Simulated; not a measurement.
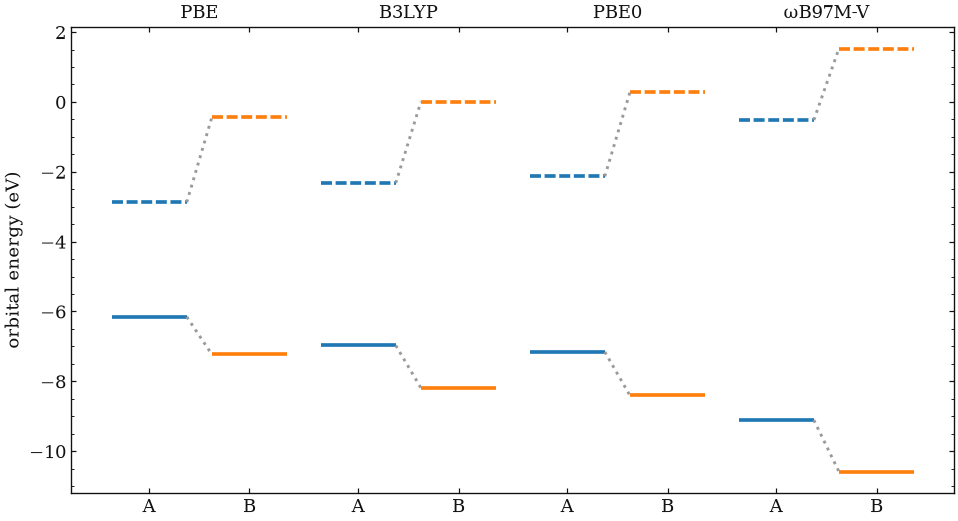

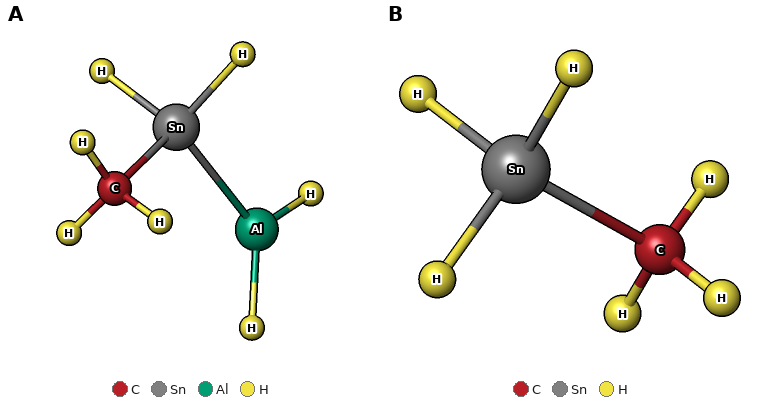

One change: A, CH₇AlSn (SMILES [CH3][SnH2][AlH2]), becomes B, CH₆Sn (SMILES [CH3][SnH3]). AlH₂ on Sn is replaced by H. HOMO (solid) and LUMO (dashed) computed in def2-TZVPP at PBE0-D4/def2-TZVP geometries, both minima by their frequencies, gas phase. Empty levels above zero depend strongly on the basis.

What does the change do to HOMO and LUMO?

Answer. PBE: the HOMO falls by 1.08 eV, the LUMO rises by 2.43 eV, and the separation goes from 3.28 to 6.79 eV. B3LYP: the HOMO falls by 1.21 eV, the LUMO rises by 2.32 eV, and the separation goes from 4.65 to 8.19 eV. PBE0: the HOMO falls by 1.25 eV, the LUMO rises by 2.41 eV, and the separation goes from 5.03 to 8.68 eV. ωB97M-V: the HOMO falls by 1.48 eV, the LUMO rises by 2.05 eV, and the separation goes from 8.59 to 12.12 eV.

Do the functionals agree on the effect?

Answer. They agree on the direction for both levels; the HOMO shift lies between −1.48 and −1.08 eV and the LUMO shift between 2.05 and 2.43 eV, while the separations themselves differ by up to 5.3 eV between functionals.

Caveats: core potentials past krypton; spin-orbit coupling is left out, and with Sn it can shift these values.
